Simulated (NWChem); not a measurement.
C2H2ClSi (charge −1): energy and gradient calculation (part 2 of 2)

The same run, continued: C2H2ClSi, charge −1, SMILES C#C[SiH-]Cl; HCTH/407/6-311G*, UKS (NWChem 7.3.0). The geometry comes from this level: GFN2-xTB.

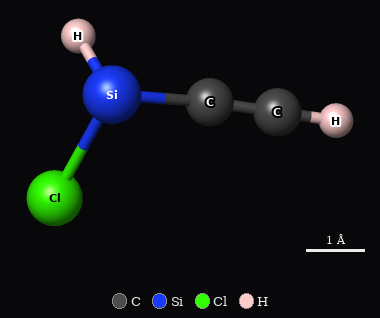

*The structure as given in the input (ball-and-stick view, seen at a tilt).*

Log, continued
```
      Non-variational initial energy
      ------------------------------

 Total energy =    -836.981724
 1-e energy   =   -1481.808891
 2-e energy   =     487.795109
 HOMO         =       0.056509
 LUMO         =       0.234708

   Time after variat. SCF:      0.3
   Time prior to 1st pass:      0.3

 Grid_pts file          = ./c2h2clsi.gridpts.0
 Record size in doubles =  12289        No. of grid_pts per rec  =   3070
 Max. records in memory =     78        Max. recs in file   = *********

           Memory utilization after 1st SCF pass:
           Heap Space remaining (MW):        0.00                 500
          Stack Space remaining (MW):      115.34           115342372

   convergence    iter        energy       DeltaE   RMS-Dens  Diis-err    time
 ---------------- ----- ----------------- --------- --------- ---------  ------
 d=70,ls=0.0,diis     1   -827.0728436370 -9.84D+02  9.64D-03  7.60D-01     1.1
                                                     9.64D-03  7.60D-01
 d=70,ls=0.0,diis     2   -827.1289686308 -5.61D-02  4.17D-03  2.43D-01     1.9
                                                     4.17D-03  2.43D-01
  Resetting Diis
 d=70,ls=0.0,diis     3   -827.1361213332 -7.15D-03  2.16D-03  1.46D-01     2.6
                                                     2.16D-03  1.46D-01
 d=70,ls=0.0,diis     4   -827.1655000302 -2.94D-02  3.19D-03  7.29D-02     3.5
                                                     3.19D-03  7.29D-02
 d=70,ls=0.0,diis     5   -827.1833579155 -1.79D-02  1.63D-03  2.38D-02     4.3
                                                     1.63D-03  2.38D-02
 d= 0,ls=0.0,diis     6   -827.1916389028 -8.28D-03  7.65D-04  1.54D-02     5.1
                                                     7.65D-04  1.54D-02
 d= 0,ls=0.0,diis     7   -827.2222935519 -3.07D-02  6.03D-04  2.27D-03     6.0
                                                     6.03D-04  2.27D-03
 d= 0,ls=0.0,diis     8   -827.2233687969 -1.08D-03  2.76D-04  1.98D-04     6.8
                                                     2.76D-04  1.98D-04
 d= 0,ls=0.0,diis     9   -827.2234563804 -8.76D-05  1.26D-04  7.53D-05     7.7
                                                     1.26D-04  7.53D-05
 d= 0,ls=0.0,diis    10   -827.2234792174 -2.28D-05  4.53D-05  4.18D-05     8.5
                                                     4.53D-05  4.18D-05
 d= 0,ls=0.0,diis    11   -827.2235032988 -2.41D-05  5.19D-06  1.21D-07     9.3
                                                     5.19D-06  1.21D-07
 d= 0,ls=0.0,diis    12   -827.2235033455 -4.67D-08  2.58D-06  3.50D-08    10.2
                                                     2.58D-06  3.50D-08

         Total DFT energy =     -827.223503345511
      One electron energy =    -1462.825435634156
           Coulomb energy =      539.618048673752
    Exchange-Corr. energy =      -61.048174161829
 Nuclear repulsion energy =      157.032057776722

 Numeric. integr. density =       45.999998992997

     Total iterative time =      9.9s

   alpha - beta orbital overlaps
   -----------------------------

   alpha      1      2      3      4      5      6      7      8      9     10
    beta      1      2      3      4      5      6      7      8      9     10
 overlap   1.000  1.000  1.000  1.000  1.000  1.000  1.000  1.000  1.000  1.000

   alpha     11     12     13     14     15     16     17     18     19     20
    beta     11     12     13     14     15     16     17     18     19     20
 overlap   1.000  1.000  1.000  1.000  1.000  1.000  1.000  1.000  1.000  1.000

   alpha     21     22     23     24     25     26     27     28     29     30
    beta     21     22     23     24     25     26     27     28     29     30
 overlap   1.000  1.000  1.000  1.000  1.000  1.000  1.000  1.000  1.000  1.000

   alpha     31     32     33     34     35     36     37     38     39     40
    beta     31     32     33     34     35     36     37     38     39     40
 overlap   1.000  1.000  1.000  1.000  1.000  1.000  1.000  1.000  1.000  1.000

   alpha     41     42     43     44     45     46     47     48     49     50
    beta     41     42     43     44     45     46     47     48     49     50
 overlap   1.000  1.000  1.000  1.000  1.000  1.000  1.000  1.000  1.000  1.000

   alpha     51     52     53     54     55     56     57     58     59     60
    beta     51     52     53     54     55     56     57     58     59     60
 overlap   1.000  1.000  1.000  1.000  1.000  1.000  1.000  1.000  1.000  1.000

   alpha     61     62     63     64     65     66     67     68     69     70
    beta     61     62     63     64     65     66     67     68     69     70
 overlap   1.000  1.000  1.000  1.000  1.000  1.000  1.000  1.000  1.000  1.000

   alpha     71     72     73     74     75     76     77     78     79     80
    beta     71     72     73     74     75     76     77     78     79     80
 overlap   1.000  1.000  1.000  1.000  1.000  1.000  1.000  1.000  1.000  1.000

   alpha     81     82     83     84     85     86     87     88     89     90
    beta     81     82     83     84     85     86     87     88     89     90
 overlap   1.000  1.000  1.000  1.000  1.000  1.000  1.000  1.000  1.000  1.000

   alpha     91     92     93     94
    beta     91     92     93     94
 overlap   1.000  1.000  1.000  1.000

     --------------------------
     Expectation value of S2:
     --------------------------
      <S2> =     -0.0000 (Exact =     0.0000)

 center of mass
 --------------
 x =   0.11931148 y =  -1.59102640 z =   4.76852474

 moments of inertia (a.u.)
 ------------------
         904.260145581133         -65.863514615893           2.694909267170
         -65.863514615893         572.886500992437         267.227009726097
           2.694909267170         267.227009726097         385.605123614460

     Multipole analysis of the density
     ---------------------------------

     L   x y z        total         alpha         beta         nuclear
     -   - - -        -----         -----         ----         -------
     0   0 0 0     -1.000000    -23.000000    -23.000000     45.000000

     1   1 0 0     -0.317418     -2.503601     -2.503601      4.689783
     1   0 1 0      1.632842     34.928321     34.928321    -68.223800
     1   0 0 1     -5.515262   -108.403139   -108.403139    211.291016

     2   2 0 0    -34.997620    -25.113715    -25.113715     15.229811
     2   1 1 0     -1.055334    -11.992169    -11.992169     22.929004
     2   1 0 1     -2.018957    -11.197317    -11.197317     20.375676
     2   0 2 0    -39.829028   -162.142418   -162.142418    284.455807
     2   0 1 1     11.194609    232.593849    232.593849   -453.993088
     2   0 0 2    -64.083729   -675.832575   -675.832575   1287.581422

            General Information
            -------------------
          SCF calculation type: DFT
          Wavefunction type:  spin polarized.
          No. of atoms     :     6
          No. of electrons :    46
           Alpha electrons :    23
            Beta electrons :    23
          Charge           :    -1
          Spin multiplicity:     1
          Use of symmetry is: off; symmetry adaption is: off
          Maximum number of iterations:  50
          This is a Direct SCF calculation.
          AO basis - number of functions:    94
                     number of shells:    46
          Convergence on energy requested:  1.00D-06
          Convergence on density requested:  1.00D-05
          Convergence on gradient requested:  5.00D-04

              XC Information
              --------------
                      HCTH407 Method XC Functional
                      HCTH407  Exchange Functional  1.000
                   HCTH407  Correlation Functional  1.000

             Grid Information
             ----------------
          Grid used for XC integration:  medium
          Radial quadrature: Mura-Knowles
          Angular quadrature: Lebedev.
          Tag              B.-S. Rad. Rad. Pts. Rad. Cut. Ang. Pts.
          ---              ---------- --------- --------- ---------
          C                   0.70       49          11.0       434
          Si                  1.10       88          11.0       590
          Cl                  1.00       88          13.0       590
          H                   0.35       45          13.0       434
          Grid pruning is: on
          Number of quadrature shells:   364
          Spatial weights used:  Erf1

          Convergence Information
          -----------------------
          Convergence aids based upon iterative change in
          total energy or number of iterations.
          Levelshifting, if invoked, occurs when the
          HOMO/LUMO gap drops below (HL_TOL):  1.00D-02
          DIIS, if invoked, will attempt to extrapolate
          using up to (NFOCK):  4 stored Fock matrices.

                    Damping(70%)  Levelshifting(0.5)       DIIS
                  --------------- ------------------- ---------------
          dE  on:    start            ASAP                start
          dE off:    5 iters         50 iters            50 iters

      Screening Tolerance Information
      -------------------------------
          Density screening/tol_rho:  1.00D-10
          AO Gaussian exp screening on grid/accAOfunc:  14
          CD Gaussian exp screening on grid/accCDfunc:  20
          XC Gaussian exp screening on grid/accXCfunc:  20
          Schwarz screening/accCoul:  1.00D-08

                            NWChem DFT Gradient Module
                            --------------------------

                                 C2H2ClSi gradient

  charge          =  -1.00
  wavefunction    = open shell

                         DFT ENERGY GRADIENTS

    atom               coordinates                        gradient
                 x          y          z           x          y          z
   1 C       0.000000   0.000000   0.000000    0.000454  -0.001020   0.028510
   2 C       0.000000   0.000000   2.281309    0.001770   0.000057  -0.027676
   3 Si      0.881689   0.000000   5.691812   -0.014638   0.008821  -0.005565
   4 Cl     -0.355412  -4.080682   6.658461   -0.000670  -0.001868  -0.000329
   5 H      -0.135057  -0.023454  -1.993847    0.000728  -0.000075   0.007497
   6 H      -1.476791   1.171250   6.717805    0.012357  -0.005915  -0.002438

                 ----------------------------------------
                 |  Time  |  1-e(secs)   |  2-e(secs)   |
                 ----------------------------------------
                 |  CPU   |       0.00   |       2.62   |
                 ----------------------------------------
                 |  WALL  |       0.00   |       2.62   |
                 ----------------------------------------

 Task  times  cpu:       13.3s     wall:       13.3s
 Total times  cpu:       13.3s     wall:       13.3s
```

The run was set up as follows.

Input file
```
start c2h2clsi
title "C2H2ClSi gradient"
memory stack 880 mb heap 220 mb global 1100 mb
charge -1

geometry noautosym nocenter
  zmatrix
    C
    C 1 1.207217
    Si 2 1.864094 1 165.50515
    Cl 3 2.313709 2 98.23483 1 -109.43291
    H 1 1.057589 4 147.19647 3 170.95156
    H 3 1.495515 2 98.19876 1 155.24632
  end
end

basis spherical
  C library 6-311G*
  Si library 6-311G*
  Cl library 6-311G*
  H library 6-311G*
end

dft
  xc hcth407
  mult 1
  odft
  grid medium
  convergence damp 70 diis 4 ncydp 5
  direct
  maxiter 50
  noprint "final vectors analysis"
end

task dft gradient
```

Run as:
```bash
nwchem c2h2clsi.nw > c2h2clsi.out
```

Key numbers

| quantity | value |
| --- | --- |
| outcome | converged |
| total energy | −827.223503 hartree |
| basis functions | 94 |
| largest force | 1.467 eV/Å |
| hardware | 1 thread of AMD EPYC (Zen 5), 16 GiB of memory available, shared host |
| wall time | 14 s |
| peak memory | 0.12 GiB |

Remarks

Settings noted for this run: diis set to 4; damping set to 70.
